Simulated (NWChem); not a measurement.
# One shape, several levels: C3H2ClF (SMILES FC1=C(Cl)C1)

Aim: a comparison of 4 runs (HF/STO-3G, HF/3-21G, B3LYP/6-31G*) of C3H2ClF. 

The calculation is run with NWChem 7.3.0.

### Step 1. The system as given

C3H2ClF has 7 atoms, charge 0, and is taken as a singlet. SMILES: `FC1=C(Cl)C1`. The shape is that of a GFN2-xTB optimisation.

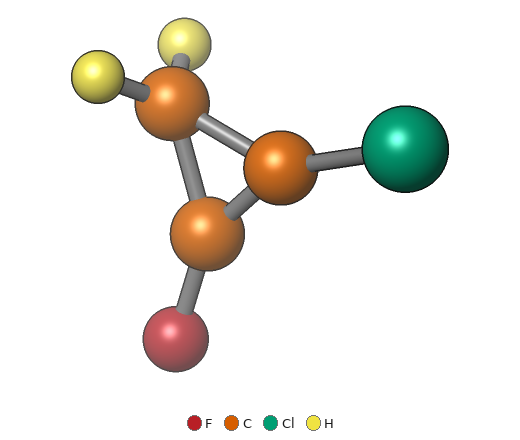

Viewed from a chosen angle; fluorine red, carbon orange, chlorine teal, hydrogen yellow.

### Step 2. Energy and forces at HF/STO-3G (run 1)

The input, geom.xyz:

```xyz
7

F      0.025230    -1.069660     1.906380
C     -0.023570    -0.497160     0.721640
C     -0.316540    -0.536240    -0.539630
Cl    -0.905670    -1.315940    -1.900900
C      0.277980     0.767430    -0.024530
H     -0.362340     1.633050     0.102650
H      1.304910     1.018520    -0.265600
```

The input, run.py:

```python
from ase.io import read
from ase.calculators.nwchem import NWChem

mol = read('geom.xyz')

calc = NWChem(
    label='geom',
    theory='scf',
    memory='2200 mb',
    basis='STO-3G',
    basispar='spherical bse',
    scf={'nopen': '0', 'rhf': None, 'thresh': '1e-08', 'maxiter': '80'},
)
mol.calc = calc

forces = mol.get_forces()
print("Total energy (eV):", round(mol.get_potential_energy(), 6))
print("forces (eV/A):")
for s, f in zip(mol.symbols, forces):
    print(f"{s:2s} {f[0]:10.5f} {f[1]:10.5f} {f[2]:10.5f}")
print("dipole (e A):", mol.get_dipole_moment().round(4))
```

On the command line:

```console
export ASE_NWCHEM_COMMAND="nwchem PREFIX.nwi > PREFIX.nwo"
python run.py
```

The program printed:

```text
Total energy (eV): -18118.875737
forces (eV/A):
F     0.03013   -0.34319    0.70027
C    -0.36988    0.13123   -1.87655
C     1.48255    1.89382    3.54195
Cl   -0.91855   -1.24637   -2.07426
C    -0.32787   -0.73832   -0.27680
H    -0.06032    0.19499    0.01702
H     0.16393    0.10778   -0.03168
dipole (e A): [0.106  0.1786 0.181 ]
```

The calculator wrote geom.nwi:

```
title "geom"

permanent_dir geom

scratch_dir geom

start geom

geometry units angstrom nocenter noautosym noautoz
  F  2.5229999999999999e-02 -1.0696600000000001e+00 1.9063800000000000e+00
  C  -2.3570000000000001e-02 -4.9715999999999999e-01 7.2163999999999995e-01
  C  -3.1653999999999999e-01 -5.3624000000000005e-01 -5.3963000000000005e-01
  Cl -9.0566999999999998e-01 -1.3159400000000001e+00 -1.9009000000000000e+00
  C  2.7798000000000000e-01 7.6742999999999995e-01 -2.4530000000000000e-02
  H  -3.6234000000000000e-01 1.6330499999999999e+00 1.0265000000000001e-01
  H  1.3049100000000000e+00 1.0185200000000001e+00 -2.6560000000000000e-01
end

memory 2200 mb

basis spherical bse noprint
   * library STO-3G
end

scf
  nopen 0
  rhf
  thresh 1e-08
  maxiter 80
end

task scf gradient
```

geom.nwo:

```text
Northwest Computational Chemistry Package (NWChem) 7.3.0
             --------------------------------------------------------

           Job information
           ---------------

    nwchem branch   = 7.3.0
    use scalapack   = T
    input           = geom.nwi
    prefix          = geom.
    data base       = geom/geom.db
    status          = startup
    nproc           =        1

           Memory information
           ------------------

    heap     =     72089598 doubles =      550.0 Mbytes
    stack    =     72089595 doubles =      550.0 Mbytes
    global   =    144179200 doubles =     1100.0 Mbytes (distinct from heap & stack)
    total    =    288358393 doubles =     2200.0 Mbytes
    verify   = yes
    hardfail = no

           Directory information
           ---------------------

  0 permanent = geom
  0 scratch   = geom

                                NWChem Input Module
                                -------------------

                                       geom
                                       ----

[... 119 lines left out ...]
 Total energy =    -666.233933
[... 1 line left out ...]
 2-e energy   =     446.683915
[... 8 lines left out ...]
 Convergence threshold     :          1.000E-08
[... 13 lines left out ...]
       Final RHF  results
[... 3 lines left out ...]
      One-electron energy =  -1302.863694708582
[... 1 line left out ...]
 Nuclear repulsion energy =    192.562938785766
[... 39 lines left out ...]
                       ROHF Final Molecular Orbital Analysis
[... 210 lines left out ...]
                              NWChem Gradients Module
                              -----------------------

                                       geom

  wavefunction    =   RHF

                         RHF ENERGY GRADIENTS

    atom               coordinates                        gradient
                 x          y          z           x          y          z
   1 F       0.047678  -2.021364   3.602536   -0.000586   0.006674  -0.013618
   2 C      -0.044541  -0.939496   1.363702    0.007193  -0.002552   0.036493
   3 C      -0.598174  -1.013347  -1.019753   -0.028831  -0.036829  -0.068880
   4 Cl     -1.711468  -2.486766  -3.592180    0.017863   0.024238   0.040338
   5 C       0.525306   1.450232  -0.046355    0.006376   0.014358   0.005383
   6 H      -0.684723   3.086017   0.193980    0.001173  -0.003792  -0.000331
   7 H       2.465922   1.924724  -0.501911   -0.003188  -0.002096   0.000616

                 ----------------------------------------
                 |  Time  |  1-e(secs)   |  2-e(secs)   |
                 ----------------------------------------
                 |  CPU   |       0.00   |       0.22   |
                 ----------------------------------------
                 |  WALL  |       0.00   |       0.22   |
                 ----------------------------------------

 Task  times  cpu:        1.6s     wall:        1.6s
 Total times  cpu:        1.6s     wall:        1.6s
```

Run time: 2.6 s. Hardware: 1 thread of AMD EPYC 9R45 (Zen 5), shared host; peak memory 0.098 GiB.

### Step 3. Energy and forces at HF/3-21G (run 2)

The input, c3h2clf.nw:

```
START c3h2clf
TITLE "C3H2ClF gradient"
memory total 2200 mb

GEOMETRY noautosym nocenter noautoz
  F        0.025230      -1.069660       1.906380
  C       -0.023570      -0.497160       0.721640
  C       -0.316540      -0.536240      -0.539630
  Cl      -0.905670      -1.315940      -1.900900
  C        0.277980       0.767430      -0.024530
  H       -0.362340       1.633050       0.102650
  H        1.304910       1.018520      -0.265600
END

BASIS spherical bse
  * library 3-21G
END

SCF
  thresh 1e-08
  maxiter 80
  noprint "final vectors analysis"
END

TASK scf gradient
```

On the command line:

```console
nwchem c3h2clf.nw > c3h2clf.out
```

The program printed:

```text
[...]
  functions       =    53
[...]
  wavefunction    = RHF
[...]
         Total SCF energy =   -670.174319353140
      One-electron energy =  -1306.217494636491
      Two-electron energy =    443.480236497585
 Nuclear repulsion energy =    192.562938785766
        Time for solution =      1.4s
[...]
                         RHF ENERGY GRADIENTS
    atom               coordinates                        gradient
                 x          y          z           x          y          z
   1 F       0.047678  -2.021364   3.602536    0.001076   0.003646  -0.000949
   2 C      -0.044541  -0.939496   1.363702    0.006691  -0.006036   0.039925
   3 C      -0.598174  -1.013347  -1.019753   -0.018765  -0.009679  -0.068663
   4 Cl     -1.711468  -2.486766  -3.592180    0.013732   0.017816   0.032369
   5 C       0.525306   1.450232  -0.046355   -0.006098  -0.014398  -0.003133
   6 H      -0.684723   3.086017   0.193980   -0.002047   0.005666   0.001058
   7 H       2.465922   1.924724  -0.501911    0.005410   0.002985  -0.000607
[...]
```

Run time: 2.3 s. Hardware: 1 thread of AMD EPYC 9R45 (Zen 5), shared host; peak memory 0.098 GiB.

Run 3 isn't shown in full; the table further down has it.

### Step 4. Energy and gradient at B3LYP/6-31G(d) (Cartesian functions) (run 4)

The input, run.py:

```python
from ase import Atoms
from ase.calculators.nwchem import NWChem

molecule = Atoms(['F', 'C', 'C', 'Cl', 'C', 'H', 'H'], positions=[
    [0.025230, -1.069660, 1.906380],
    [-0.023570, -0.497160, 0.721640],
    [-0.316540, -0.536240, -0.539630],
    [-0.905670, -1.315940, -1.900900],
    [0.277980, 0.767430, -0.024530],
    [-0.362340, 1.633050, 0.102650],
    [1.304910, 1.018520, -0.265600],
])

calc = NWChem(
    label='c3h2clf',
    theory='dft',
    memory='2200 mb',
    basis='6-31G*',
    dft={'xc': 'b3lyp', 'mult': '1', 'grid': 'xfine', 'convergence': 'energy 1e-08', 'iterations': '100', 'mulliken': None},
)
molecule.calc = calc

forces = molecule.get_forces()
e = molecule.get_potential_energy()
print(f"E = {e:.6f} eV")
print("forces (eV/A):")
for s, f in zip(molecule.symbols, forces):
    print(f"{s:2s} {f[0]:10.5f} {f[1]:10.5f} {f[2]:10.5f}")
print("dipole (e A):", molecule.get_dipole_moment().round(4))
```

On the command line:

```console
export ASE_NWCHEM_COMMAND="nwchem PREFIX.nwi > PREFIX.nwo"
python run.py
```

The program printed:

```text
E = -18379.576418 eV
forces (eV/A):
F    -0.00725   -0.04150    0.02792
C    -0.06700    0.14635   -0.53397
C     0.21736    0.01815    0.94874
Cl   -0.25485   -0.32411   -0.61115
C    -0.02617   -0.24467    0.27048
H    -0.22641    0.33337    0.01373
H     0.36438    0.11241   -0.11580
dipole (e A): [0.0564 0.151  0.0035]
```

The calculator wrote c3h2clf.nwi:

```
title "c3h2clf"

permanent_dir c3h2clf

scratch_dir c3h2clf

start c3h2clf

geometry units angstrom nocenter noautosym noautoz
  F  2.5229999999999999e-02 -1.0696600000000001e+00 1.9063800000000000e+00
  C  -2.3570000000000001e-02 -4.9715999999999999e-01 7.2163999999999995e-01
  C  -3.1653999999999999e-01 -5.3624000000000005e-01 -5.3963000000000005e-01
  Cl -9.0566999999999998e-01 -1.3159400000000001e+00 -1.9009000000000000e+00
  C  2.7798000000000000e-01 7.6742999999999995e-01 -2.4530000000000000e-02
  H  -3.6234000000000000e-01 1.6330499999999999e+00 1.0265000000000001e-01
  H  1.3049100000000000e+00 1.0185200000000001e+00 -2.6560000000000000e-01
end

memory 2200 mb

basis noprint
   * library 6-31G*
end

dft
  xc b3lyp
  mult 1
  grid xfine
  convergence energy 1e-08
  iterations 100
  mulliken
end

task dft gradient
```

c3h2clf.nwo:

```text
Northwest Computational Chemistry Package (NWChem) 7.3.0
             --------------------------------------------------------

           Job information
           ---------------

    nwchem branch   = 7.3.0
    use scalapack   = T
    input           = c3h2clf.nwi
    prefix          = c3h2clf.
    data base       = c3h2clf/c3h2clf.db
    status          = startup
    nproc           =        1

           Memory information
           ------------------

    heap     =     72089598 doubles =      550.0 Mbytes
    stack    =     72089595 doubles =      550.0 Mbytes
    global   =    144179200 doubles =     1100.0 Mbytes (distinct from heap & stack)
    total    =    288358393 doubles =     2200.0 Mbytes
    verify   = yes
    hardfail = no

           Directory information
           ---------------------

  0 permanent = c3h2clf
  0 scratch   = c3h2clf

                                NWChem Input Module
                                -------------------

                                      c3h2clf
                                      -------

[... 101 lines left out ...]
  convergence criterion.
[... 17 lines left out ...]
          Convergence on gradient requested:  5.00D-04
[... 27 lines left out ...]
          Convergence aids based upon iterative change in
[... 28 lines left out ...]
 1-e energy   =   -1309.735474
[... 49 lines left out ...]
         Total DFT energy =     -675.436980733446
[... 2 lines left out ...]
    Exchange-Corr. energy =      -55.707672729113
[... 651 lines left out ...]
          Convergence on energy requested:  1.00D-08
[... 25 lines left out ...]
          Spatial weights used:  Erf1
[... 4 lines left out ...]
          total energy or number of iterations.
[... 18 lines left out ...]
                            NWChem DFT Gradient Module
                            --------------------------

                                      c3h2clf

  charge          =   0.00
  wavefunction    = closed shell

                         DFT ENERGY GRADIENTS

    atom               coordinates                        gradient
                 x          y          z           x          y          z
   1 F       0.047678  -2.021364   3.602536    0.000141   0.000807  -0.000543
   2 C      -0.044541  -0.939496   1.363702    0.001303  -0.002846   0.010384
   3 C      -0.598174  -1.013347  -1.019753   -0.004227  -0.000353  -0.018450
   4 Cl     -1.711468  -2.486766  -3.592180    0.004956   0.006303   0.011885
   5 C       0.525306   1.450232  -0.046355    0.000509   0.004758  -0.005260
   6 H      -0.684723   3.086017   0.193980    0.004403  -0.006483  -0.000267
   7 H       2.465922   1.924724  -0.501911   -0.007086  -0.002186   0.002252

                 ----------------------------------------
                 |  Time  |  1-e(secs)   |  2-e(secs)   |
                 ----------------------------------------
                 |  CPU   |       0.00   |       1.95   |
                 ----------------------------------------
                 |  WALL  |       0.00   |       1.95   |
                 ----------------------------------------

 Task  times  cpu:       24.1s     wall:       24.1s
 Total times  cpu:       24.2s     wall:       24.2s
```

Run time: 25 s. Hardware: 1 thread of AMD EPYC 9R45 (Zen 5), shared host; peak memory 0.14 GiB.

### Step 5. All runs side by side

| run | level | iteration cap | module | energy (Eh) | dipole moment (D) | HOMO energy (eV) | LUMO energy (eV) | wall time |
| --- | --- | --- | --- | --- | --- | --- | --- | --- |
| 1 | HF/STO-3G | 80 | scf | -665.856407 | 1.32 | -8.11 | 8.07 | 2.6 s |
| 2 | HF/3-21G | 80 | scf | -670.174319 | 1.26 | – | – | 2.3 s |
| 3 | B3LYP/6-31G* (spherical functions) | 100 | dft | -675.430664 | 0.77 | -6.72 | 0.49 | 24 s |
| 4 | B3LYP/6-31G* (Cartesian functions) | 100 | dft | -675.436981 | 0.77 | -6.73 | 0.49 | 25 s |

### Step 6. Results

| quantity | value |
| --- | --- |
| run 4: total energy | -675.43698 Eh |
| run 4: dipole moment | 0.77 D |
| run 4: HOMO energy | -6.73 eV |
| run 4: LUMO energy | 0.49 eV |
| run 4: HOMO–LUMO gap | 7.21 eV |
| run 4: largest force on an atom | 0.973 eV/Å |

What this shows: The dipole moment (its size) runs from 0.77 D (B3LYP/6-31G*) to 1.32 D (HF/STO-3G). The two ends differ in method and basis. Over runs 1, 3, 4 the HOMO–LUMO gap runs from 7.21 eV (B3LYP/6-31G*) to 16.17 eV (HF/STO-3G). In run 1 the basis is minimal, so the values are rough. All runs together took 54 s, the longest 25 s.
